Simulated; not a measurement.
The input:

```
crystal:
  lattice:
    - [3.8025896737, 0.0, 0.0]
    - [0.0, 5.3776738887, 0.0]
    - [0.0, 0.0, 23.066510833]
  atoms:
    - { symbol: "Y", position: [0.0, 0.5, 0.324889157] }
    - { symbol: Tl, position: [0.5, 0.0, 0.3188375981] }
    - { symbol: "Y", position: [0.0, 0.0, 0.4434214341] }
    - { symbol: Tl, position: [0.5, 0.5, 0.4394851302] }
    - { symbol: "Y", position: [0.0, 0.5, 0.5565785669] }
    - { symbol: Tl, position: [0.5, 0.0, 0.5605148699] }
    - { symbol: "Y", position: [0.0, 0.0, 0.6751108417] }
    - { symbol: Tl, position: [0.5, 0.5, 0.6811624022] }
basis:
  ecutwfc: 420
kpoints:
  mp_grid: { grid: [9, 7, 1] }
  band_path:
    path: [[0.5, 0, 0], [0, 0, 0], [0, 0.5, 0], [0.5, 0.5, 0], [0, 0, 0]]
    npoints: 12
hamiltonian:
  xc: pbe
scf:
  occupations: { method: gaussian, width: 0.1 }
  n_extra_bands: 44
output:
  forces: true
  eigenvalues: true
  populations: true
  fatbands: true
  write_density: true
  write_potential: true
  elf: true
  volumetric_format: npy
magnetization:
  noncollinear: true
  spin_orbit: true
efield:
  axis: 3
  dipole_correction: true
  ramp_width: 0.04
```

Launched with:
```bash
dft run input.yaml --threads 2 --pin off --max-ram 5632MiB --backend cpu --events-out ev --progress --plain --runs-dir out
```

Predict the main features of the band structure. The path is X–Γ–Y–S–Γ.

A metal: bands cross the Fermi level along this path. The last band that the electron count would fill rises to 0.05 eV above the Fermi level between Γ and Y, leaving holes there, and the next band dips to 0.15 eV below it between Y and S, holding electrons: an overlap of 0.20 eV. At Γ the nearest levels lie 0.11 eV below and 0.35 eV above the Fermi level.

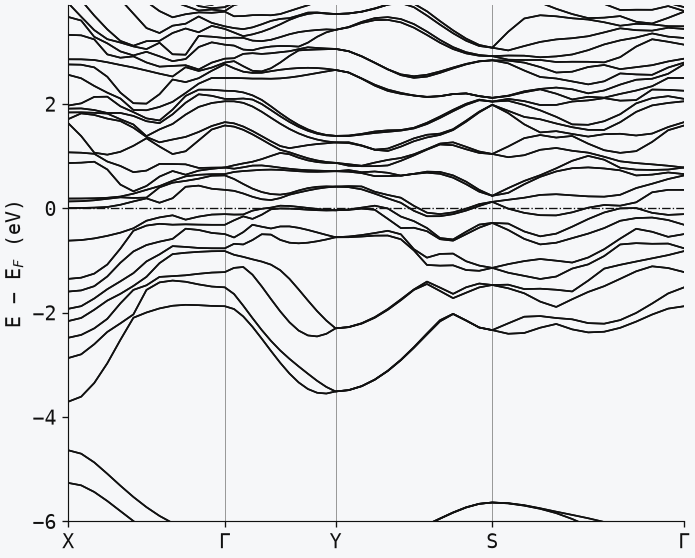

Band structure. Energies are counted from the Fermi level.

The PBE single point with spin-orbit coupling behind this (8 atoms in its input) took 23 min on 2 threads of Arm Neoverse V1, with a peak memory of 4.5 GiB. The host was shared, so the time is rough. The program was a development build.
